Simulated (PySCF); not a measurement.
# C4H11PSi: what the fields show

Input file:

```
{"job": {"kind": "uv", "xc": "PBE0", "basis": "def2-SVPD", "nstates": 6, "ntriplets": 2}, "charge": 0, "multiplicity": 1}
C     -1.257635     1.464585     0.013447
C     -0.628098     0.120450    -0.305193
C     -1.469587    -1.118185     0.035742
P      0.050067    -2.066811     0.584073
C      0.588504    -0.264448     0.560299
Si     2.320762     0.183429    -0.071491
H     -2.137561     1.631484    -0.605160
H     -0.545333     2.266080    -0.172708
H     -1.558894     1.507279     1.058796
H     -0.351952     0.094953    -1.364613
H     -2.118986    -0.939269     0.895491
H     -2.059527    -1.556173    -0.768438
H      0.483457    -2.329881    -0.730487
H      0.443837     0.114252     1.578731
H      2.427143     1.644039    -0.119879
H      3.330239    -0.377422     0.823943
H      2.476567    -0.362330    -1.422462
```

Launched as:

```sh
OMP_NUM_THREADS=1 python probes_run.py task.json out
```

Geometry: GFN2-xTB.

Theory: PBE0/def2-SVPD, SCF density, gas phase (PySCF 2.14.0).

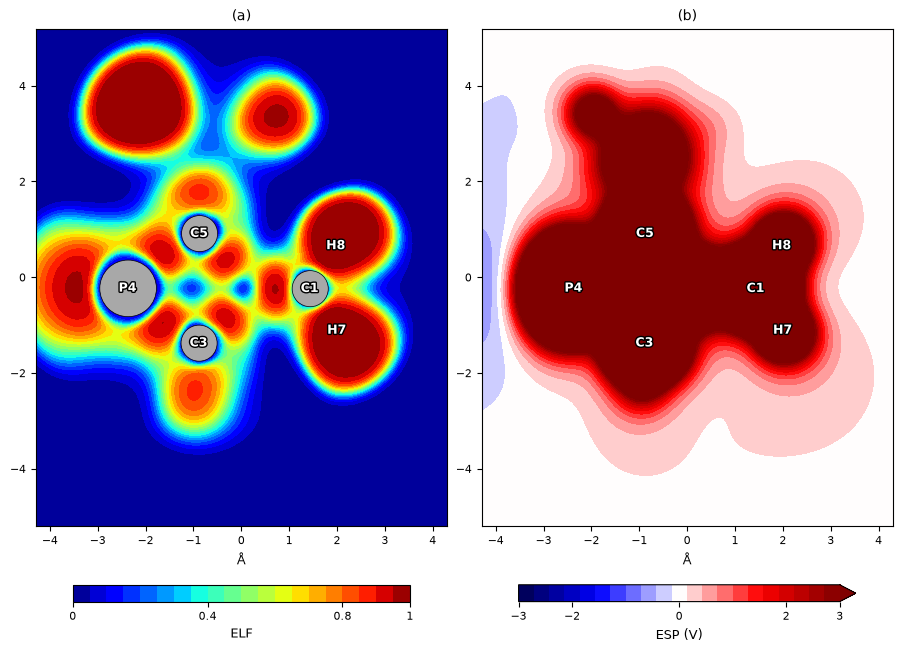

Figure 1. (a) ELF; (b) molecular electrostatic potential on the plane of atoms C3, P4 and C5. Grey discs cover the atomic cores in the ELF map.

Question: Interpret the plot.

Answer: Atoms in the plane: C, P and H. C–P (1.87 Å): the ELF peaks at about 0.95 between the atoms (a covalent bond). C–H (1.09 Å): the ELF climbs to about 1 towards the hydrogen, as it does in any bond to H: an ordinary covalent bond to hydrogen. The ELF also peaks beside P4, away from the bonds: lone-pair regions. In this plane, outside the dense part of the molecule, the potential is most negative (−0.7 V) near P4.

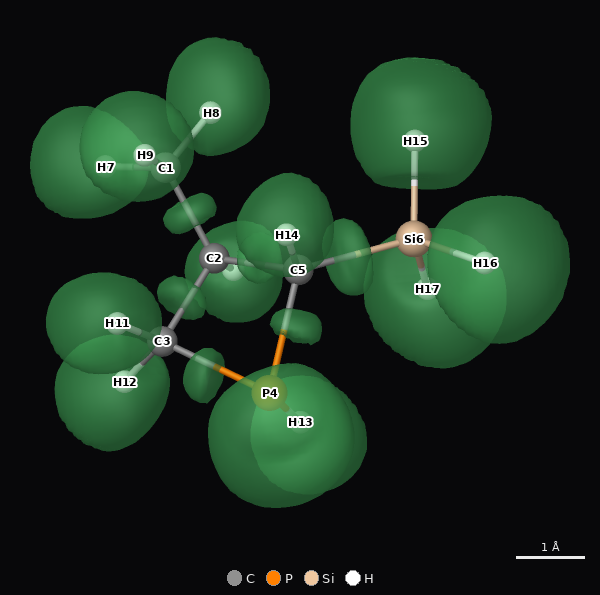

Figure 2. Isosurface of the electron localisation function at 0.85 (green), seen across its widest extent. Only the valence region is drawn (cores and ρ < 0.01 e/Å³ removed).

Question: Identify the bonds, lone pairs and shells in this picture.

Answer: The ELF exceeds this value in three regions between bonded C–C atoms (shared pairs), two regions between bonded C–P atoms (shared pairs), one region between bonded C–Si atoms (shared pairs), eleven regions around hydrogen nuclei and one lobe on P, pointing away from the bonds (lone pairs). Profiles from the grid: C–C (1.52 Å): the ELF peaks at about 0.95 between the atoms (localised, covalent bonding).

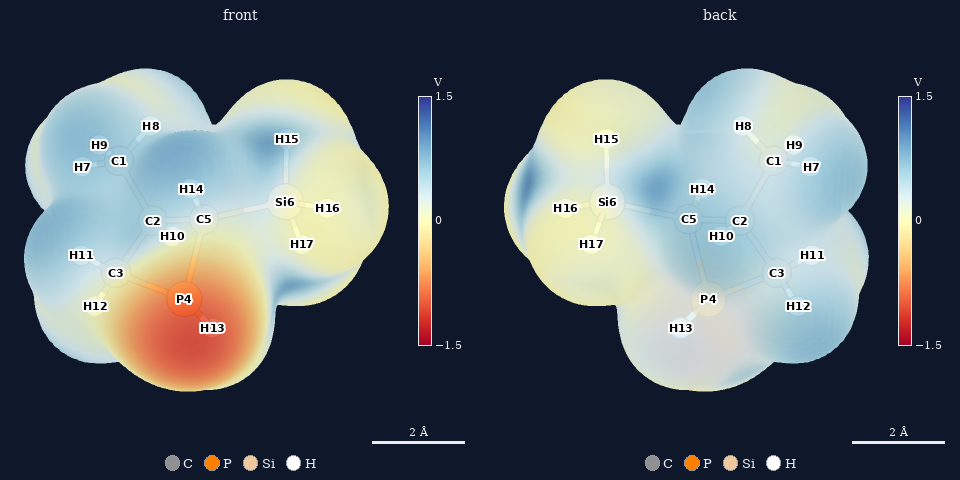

Figure 3. The electrostatic potential painted on the density surface at 0.002 e/bohr³, seen from the front and from behind; the colour scale runs from red (negative) to blue (positive).

Question: Describe the electrostatic potential map.

Answer: The most negative region (about −1.1 V) lies over P4, the most positive (about +0.9 V) over Si6.

Question: How polar is the molecule by this calculation?

Answer: Its dipole moment is 1.48 D.

The TDDFT PBE0/def2-SVPD run behind this (17 atoms in its input) needed 46 s of wall time on one thread of Arm Neoverse V1, with a peak memory of 0.86 GiB. The host was shared with other jobs.
